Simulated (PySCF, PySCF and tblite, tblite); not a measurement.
# C4H9NO: a path driven as pyramidal inversion, and NMR exchange

How fast is pyramidal inversion in C4H9NO (`CN1CCOC1`), and when do the exchanging lines merge?

Computed with tblite 0.8.0 (tight binding) and PySCF 2.14.0 (DFT, with response routines of our own); each step states its level. Atoms count from 0 throughout.

## (1) The molecule as given

15 atoms, charge 0, multiplicity 1; geometry from: force field or distance geometry start.

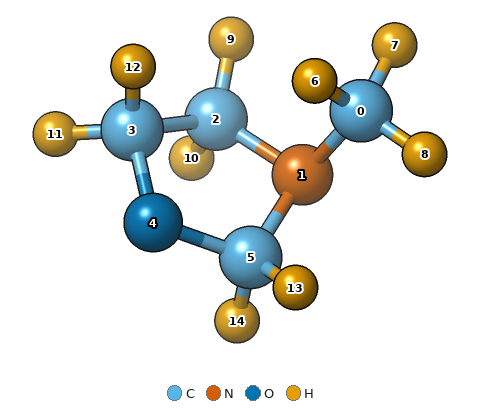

The starting geometry (carbon blue, nitrogen orange, oxygen blue, hydrogen amber), atoms numbered.

## (2) GFN2-xTB relaxation, start minimum

What the job is given:

```
{"job": {"xc": "GFN2-xTB", "basis": "xTB", "kind": "relax"}, "charge": 0, "multiplicity": 1}
C      1.640900     0.213200     0.255200
N      0.552400     0.033100    -0.727500
C     -0.556300     0.931200    -0.453700
C     -1.381500     0.234100     0.600400
O     -1.125200    -1.174100     0.443000
C     -0.082900    -1.277700    -0.536100
H      1.313000     0.075700     1.290500
H      2.060200     1.227900     0.168400
H      2.454500    -0.488500     0.054300
H     -0.275500     1.948200    -0.164000
H     -1.162500     1.020500    -1.377200
H     -2.457200     0.412100     0.510500
H     -1.068600     0.506900     1.629100
H      0.624800    -2.068500    -0.239900
H     -0.540700    -1.586200    -1.475100
```

Launch:

```
> OMP_NUM_THREADS=1 python ens_run.py task.json out
```

This one command runs the whole study; its stages follow in the order run.

Standard output:

```text
step      E/eV     max force
  0    -547.87958    1.408
  1    -547.93825    0.488
  2    -547.95107    0.279
  3    -547.96111    0.228
  4    -547.96840    0.268
  5    -547.97403    0.210
  6    -547.97686    0.102
  7    -547.97826    0.075
  8    -547.97905    0.096
  9    -547.97966    0.085
 10    -547.98016    0.052
 11    -547.98066    0.059
 12    -547.98131    0.077
 13    -547.98220    0.116
 14    -547.98331    0.124
 15    -547.98456    0.091
 16    -547.98592    0.091
 17    -547.98732    0.105
 18    -547.98865    0.109
 19    -547.98974    0.088
 20    -547.99060    0.090
 21    -547.99139    0.093
 22    -547.99227    0.089
 23    -547.99315    0.082
 24    -547.99392    0.083
 25    -547.99461    0.081
 26    -547.99536    0.073
 27    -547.99629    0.091
 28    -547.99734    0.084
 29    -547.99835    0.088
 30    -547.99919    0.066
 31    -547.99980    0.053
 32    -548.00019    0.046
 33    -548.00040    0.045
 34    -548.00055    0.037
 35    -548.00069    0.027
 36    -548.00082    0.019
 37    -548.00087    0.020
 38    -548.00095    0.017
 39    -548.00101    0.021
 40    -548.00107    0.017
 41    -548.00114    0.027
 42    -548.00122    0.033
 43    -548.00133    0.035
 44    -548.00145    0.036
 45    -548.00156    0.025
 46    -548.00166    0.028
 47    -548.00177    0.030
 48    -548.00190    0.045
 49    -548.00203    0.040
 50    -548.00212    0.023
 51    -548.00216    0.020
 52    -548.00220    0.015
 53    -548.00223    0.016
 54    -548.00226    0.013
 55    -548.00227    0.013
 56    -548.00228    0.011
 57    -548.00229    0.008
 58    -548.00230    0.006
 59    -548.00231    0.008
 60    -548.00231    0.009
 61    -548.00232    0.007
 62    -548.00232    0.004
 63    -548.00233    0.003
 64    -548.00233    0.005
 65    -548.00233    0.006
 66    -548.00233    0.004
 67    -548.00233    0.002
```

Relaxing gained 0.123 eV and moved the atoms by 0.17 Å on average (rms).

## (3) Relaxed scan, inversion

What the job is given:

```
{"job": {"xc": "GFN2-xTB", "basis": "xTB", "coordinate": [["t", [5, 0, 2, 1], 0.3333333333333333], ["t", [0, 2, 5, 1], 0.3333333333333333], ["t", [2, 5, 0, 1], 0.3333333333333333]], "kind": "drive"}, "charge": 0, "multiplicity": 1}
C      1.693754     0.209130     0.209122
N      0.553396     0.015832    -0.672739
C     -0.539302     0.942399    -0.407508
C     -1.458644     0.194569     0.593947
O     -0.962968    -1.130031     0.630005
C     -0.089610    -1.261258    -0.479452
H      1.444432     0.082957     1.269976
H      2.089240     1.210919     0.050541
H      2.462036    -0.513436    -0.061215
H     -0.170727     1.889031    -0.018040
H     -1.069817     1.124547    -1.345492
H     -2.503238     0.201980     0.261136
H     -1.404418     0.606450     1.605470
H      0.618086    -2.063387    -0.270678
H     -0.666634    -1.501711    -1.386984
```

Standard output:

```text
point  coordinate     E/eV
  0    -28.600     -547.94418
  1    -19.900     -547.81434
  2    -10.200     -547.69414
  3     -0.200     -547.64192
  4      9.500     -547.65991
  5     19.300     -547.83020
  6     27.800     -547.92952
  7     34.700     -547.93722
```

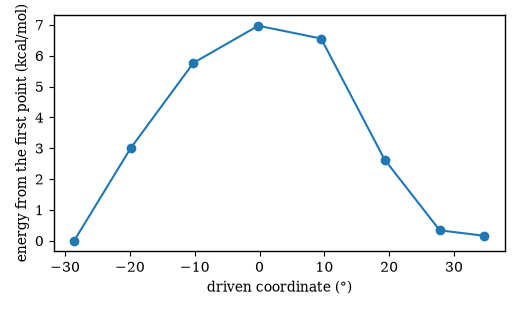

Energy along the scan.

## (4) Nudged elastic band, leg 1

The job, as its differences from that of step 3:

```diff
@@ -1,2 +1,2 @@
-{"job": {"xc": "GFN2-xTB", "basis": "xTB", "coordinate": [["t", [5, 0, 2, 1], 0.3333333333333333], ["t", [0, 2, 5, 1], 0.3333333333333333], ["t", [2, 5, 0, 1], 0.3333333333333333]], "kind": "drive"}, "charge": 0, "multiplicity": 1}
+{"job": {"xc": "GFN2-xTB", "basis": "xTB", "kind": "neb"}, "charge": 0, "multiplicity": 1}
 C      1.693754     0.209130     0.209122
```

Standard output:

```text
image   E - E0 / eV
  0       0.0000
  1       0.1017
  2       0.3031
  3       0.0871
  4       0.0630
  5       0.0347
  6      -0.0000
```

The run did not converge, so its numbers are no properties of the molecule.

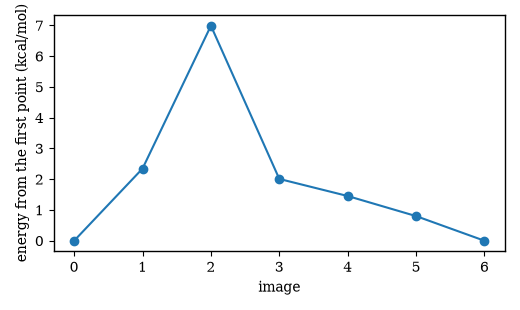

Energy along the band.

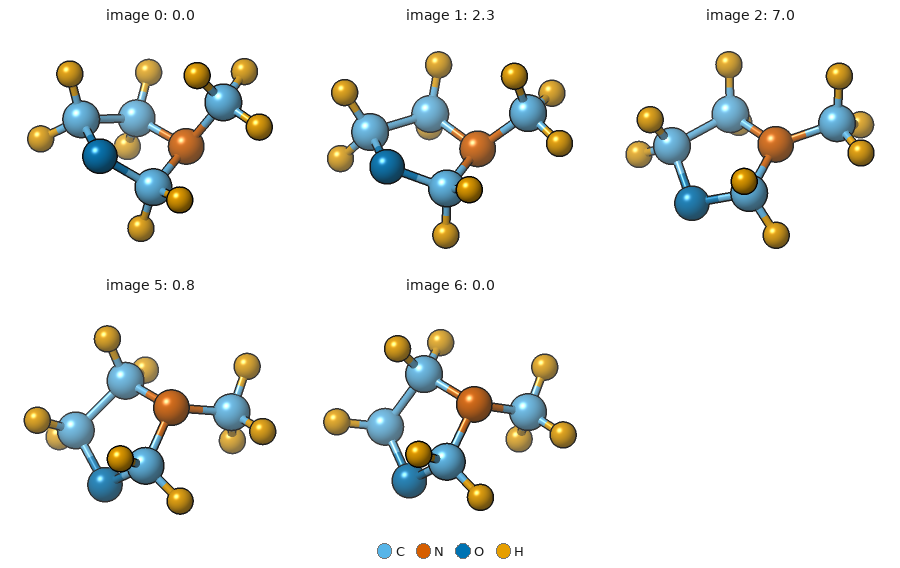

Images along the band, with energies in kcal/mol.

## (5) Saddle search, leg 1

What the job is given:

```
{"job": {"xc": "GFN2-xTB", "basis": "xTB", "kind": "saddle"}, "charge": 0, "multiplicity": 1}
C      1.884771     0.239555    -0.009490
N      0.485066    -0.019640    -0.123923
C     -0.546184     0.973208    -0.107091
C     -1.740490     0.169333     0.433667
O     -1.399299    -1.201356     0.290581
C     -0.106547    -1.305888    -0.266516
H      2.219874     0.273723     1.039535
H      2.121530     1.196288    -0.478703
H      2.443475    -0.541801    -0.526024
H     -0.279354     1.810458     0.541625
H     -0.764678     1.364652    -1.115939
H     -2.663845     0.368470    -0.118478
H     -1.912222     0.368289     1.497620
H      0.458777    -2.077143     0.274932
H     -0.200873    -1.618149    -1.331798
```

Standard output:

```text
step      E/eV     max force
  0    -547.64192   0.0992
  1    -547.64374   0.1043
  2    -547.64831   0.2466
  3    -547.64688   0.0411
  4    -547.65038   0.0918
  5    -547.64857   0.0162
  6    -547.65079   0.0200
  7    -547.65340   0.0302
  8    -547.65650   0.0287
  9    -547.66038   0.0544
 10    -547.66491   0.0462
 11    -547.67190   0.0443
 12    -547.67730   0.1472
 13    -547.67511   0.0248
 14    -547.67961   0.0426
 15    -547.68233   0.0754
 16    -547.68708   0.0369
 17    -547.69225   0.0717
 18    -547.68917   0.0199
 19    -547.69181   0.0245
 20    -547.69410   0.0272
 21    -547.69570   0.0286
 22    -547.69740   0.0208
 23    -547.69956   0.0496
 24    -547.69840   0.0162
 25    -547.69955   0.0147
 26    -547.70064   0.0265
 27    -547.70173   0.0362
 28    -547.70239   0.0263
 29    -547.70232   0.1226
 30    -547.70271   0.0173
 31    -547.70298   0.0100
 32    -547.70306   0.0535
 33    -547.70308   0.0087
 34    -547.70316   0.0166
 35    -547.70321   0.0148
 36    -547.70322   0.0014
lowest wavenumbers (cm-1): -283.9 67.7 87.0 227.2 326.1 582.3
```

Point group C1; 1 imaginary mode, 284i cm⁻¹, carried by N1. It was not shown to link both ends.

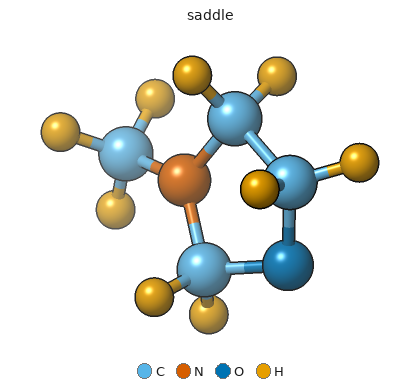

The saddle point.

## (6) Saddle search, leg 1

What the job is given:

```
{"job": {"xc": "GFN2-xTB", "basis": "xTB", "kind": "saddle"}, "charge": 0, "multiplicity": 1}
C      1.871613     0.267805    -0.188384
N      0.472163    -0.001827    -0.161796
C     -0.526794     0.999907     0.080577
C     -1.765900     0.131303     0.328387
O     -1.491287    -1.086564    -0.338703
C     -0.114306    -1.308572    -0.204407
H      2.228528     0.721268     0.747854
H      2.115940     0.949347    -1.013038
H      2.404509    -0.667637    -0.344007
H     -0.288973     1.636464     0.942785
H     -0.654920     1.642657    -0.804642
H     -2.683800     0.546669    -0.087163
H     -1.900125    -0.050217     1.405089
H      0.100766    -1.901188     0.715680
H      0.232582    -1.879414    -1.078232
```

Standard output:

```text
step      E/eV     max force
  0    -547.69923   0.0754
  1    -547.69824   0.1599
  2    -547.69719   0.0263
  3    -547.69866   0.0323
  4    -547.69977   0.0378
  5    -547.70023   0.1304
  6    -547.70029   0.0071
  7    -547.70076   0.0215
  8    -547.70048   0.0060
  9    -547.70075   0.0086
 10    -547.70101   0.0094
 11    -547.70126   0.0066
 12    -547.70160   0.0117
 13    -547.70191   0.0162
 14    -547.70220   0.0148
 15    -547.70256   0.0154
 16    -547.70283   0.0162
 17    -547.70302   0.0262
 18    -547.70315   0.0172
 19    -547.70318   0.0225
 20    -547.70319   0.0072
 21    -547.70322   0.0014
lowest wavenumbers (cm-1): -283.7 67.8 85.8 227.4 326.2 582.3
```

Point group C1; 1 imaginary mode, 284i cm⁻¹, carried by N1. It was not shown to link both ends.

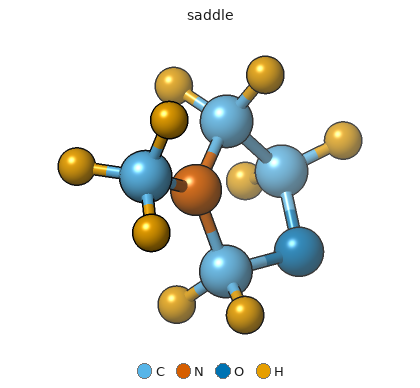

The saddle point.

## (7) DFT refinement, start: PBE0-D3(BJ)/def2-SVP

What the job is given:

```
{"job": {"xc": "PBE0", "basis": "def2-SVP", "kind": "refine"}, "charge": 0, "multiplicity": 1}
C      1.693754     0.209130     0.209122
N      0.553396     0.015832    -0.672739
C     -0.539302     0.942399    -0.407508
C     -1.458644     0.194569     0.593947
O     -0.962968    -1.130031     0.630005
C     -0.089610    -1.261258    -0.479452
H      1.444432     0.082957     1.269976
H      2.089240     1.210919     0.050541
H      2.462036    -0.513436    -0.061215
H     -0.170727     1.889031    -0.018040
H     -1.069817     1.124547    -1.345492
H     -2.503238     0.201980     0.261136
H     -1.404418     0.606450     1.605470
H      0.618086    -2.063387    -0.270678
H     -0.666634    -1.501711    -1.386984
```

Standard output:

```text
step      E/eV     max force
  0     -7816.56342   0.6431
  1     -7816.59226   0.1549
  2     -7816.59391   0.0391
  3     -7816.59427   0.0802
  4     -7816.59458   0.0264
  5     -7816.59465   0.0090
```

Wall time 52 s (1 thread of Arm Neoverse V1, shared host); peak memory 0.56 GiB.

Gain 0.031 eV; displacement 0.08 Å root mean square.

DFT refinement, saddle of leg 1: PBE0-D3(BJ)/def2-SVP:

What the job is given:

```
{"job": {"xc": "PBE0", "basis": "def2-SVP", "kind": "refine"}, "charge": 0, "multiplicity": 1}
C      1.884658     0.253327    -0.204397
N      0.490494    -0.016194    -0.089117
C     -0.490383     0.981094     0.231752
C     -1.769263     0.132347     0.327285
O     -1.323477    -1.197604     0.501570
C     -0.127068    -1.298486    -0.222843
H      2.196874     0.955334     0.575047
H      2.148437     0.686341    -1.181593
H      2.442818    -0.673909    -0.078544
H     -0.251680     1.475782     1.185298
H     -0.579655     1.753748    -0.545575
H     -2.353685     0.214071    -0.600322
H     -2.401393     0.386731     1.177429
H      0.480637    -2.102142     0.210739
H     -0.347313    -1.550441    -1.286728
```

Standard output:

```text
step      E/eV     max force
  0     -7816.38778   0.8545
  1     -7816.42069   0.0832
  2     -7816.42169   0.0870
  3     -7816.42231   0.0222
  4     -7816.42243   0.0231
  5     -7816.42241   0.0624
  6     -7816.42256   0.0329
  7     -7816.42256   0.0206
  8     -7816.42256   0.0149
```

Run time: 76 s. Hardware: 1 thread of Arm Neoverse V1, shared host; peak memory 0.58 GiB.

Relaxing gained 0.035 eV and moved the atoms by 0.11 Å on average (rms).

## (8) Shieldings, start: PBE0/pcSseg-1

What the job is given:

```
{"job": {"kind": "nmr", "xc": "PBE0", "basis": "pcSseg-1", "pop": false}, "charge": 0, "multiplicity": 1}
C      1.662335     0.208952     0.244000
N      0.557289     0.013889    -0.675865
C     -0.553879     0.923850    -0.442445
C     -1.420018     0.198198     0.615207
O     -0.985659    -1.143244     0.570849
C     -0.089844    -1.257903    -0.522516
H      1.387423     0.096525     1.312718
H      2.087437     1.213291     0.101170
H      2.458313    -0.517033     0.021524
H     -0.202002     1.914046    -0.122026
H     -1.120441     1.055564    -1.378910
H     -2.497436     0.276130     0.382834
H     -1.265944     0.593176     1.634186
H      0.626980    -2.065364    -0.314356
H     -0.648969    -1.502089    -1.448282
```

Standard output:

```text
coarse grid: 12072 points
cycle   1  E = -287.3147212049  dE =  7.772e-01  |g| = 5.589e-01  |ddm| = 3.268e+00
cycle   2  E = -287.2642735830  dE =  5.045e-02  |g| = 7.840e-01  |ddm| = 1.028e+00
cycle   3  E = -287.3735253524  dE = -1.093e-01  |g| = 7.551e-02  |ddm| = 6.421e-01
cycle   4  E = -287.3744317881  dE = -9.064e-04  |g| = 3.093e-02  |ddm| = 7.724e-02
cycle   5  E = -287.3746335851  dE = -2.018e-04  |g| = 9.088e-03  |ddm| = 3.219e-02
cycle   6  E = -287.3746491754  dE = -1.559e-05  |g| = 2.416e-03  |ddm| = 8.211e-03
cycle   7  E = -287.3746503380  dE = -1.163e-06  |g| = 3.478e-04  |ddm| = 1.649e-03
final grid: 115384 points
cycle   8  E = -287.4204367772  dE = -2.651e-05  |g| = 1.169e-02  |ddm| = 2.477e-02
cycle   9  E = -287.4204104144  dE =  2.636e-05  |g| = 1.680e-02  |ddm| = 1.865e-02
cycle  10  E = -287.4204640184  dE = -5.360e-05  |g| = 1.476e-03  |ddm| = 1.125e-02
cycle  11  E = -287.4204644711  dE = -4.528e-07  |g| = 1.709e-04  |ddm| = 1.206e-03
cycle  12  E = -287.4204644765  dE = -5.336e-09  |g| = 4.419e-05  |ddm| = 1.540e-04
cycle  13  E = -287.4204644768  dE = -2.783e-10  |g| = 2.489e-05  |ddm| = 5.780e-05
converged SCF energy = -287.4204644768

GIAO shielding tensors (ppm)
atom      isotropic    diamagn.    paramagn.     s11        s22        s33       span
  0 C      141.623     247.077    -105.454    107.798    131.766    185.305     77.506
  1 N      202.958     322.481    -119.524    161.772    198.015    249.086     87.314
  2 C      129.249     249.086    -119.837     96.391    121.125    170.231     73.840
  3 C      122.036     245.668    -123.631     87.502    103.563    175.045     87.543
  4 O      278.262     398.092    -119.830    174.048    299.137    361.601    187.553
  5 C       94.782     245.410    -150.628     54.307    104.327    125.713     71.406
  6 H       28.846      30.382      -1.536     23.958     27.019     35.562     11.604
  7 H       29.114      29.613      -0.499     24.721     26.786     35.835     11.114
  8 H       28.985      29.343      -0.358     24.656     26.188     36.112     11.455
  9 H       28.737      31.045      -2.308     25.147     27.007     34.058      8.911
 10 H       28.424      30.431      -2.008     22.911     26.605     35.755     12.844
 11 H       27.885      28.827      -0.942     23.486     25.972     34.197     10.710
 12 H       27.558      29.712      -2.155     23.943     25.214     33.516      9.573
 13 H       27.038      29.861      -2.824     22.893     25.934     32.287      9.395
 14 H       27.219      29.664      -2.444     21.389     26.034     34.235     12.846
```

Run time: 12 s. Hardware: 1 thread of Arm Neoverse V1, shared host; peak memory 0.73 GiB.

This run: HOMO -6.68 eV, LUMO 1.30 eV; dipole 1.33 D.

(Part 1 of 3 ends here.)
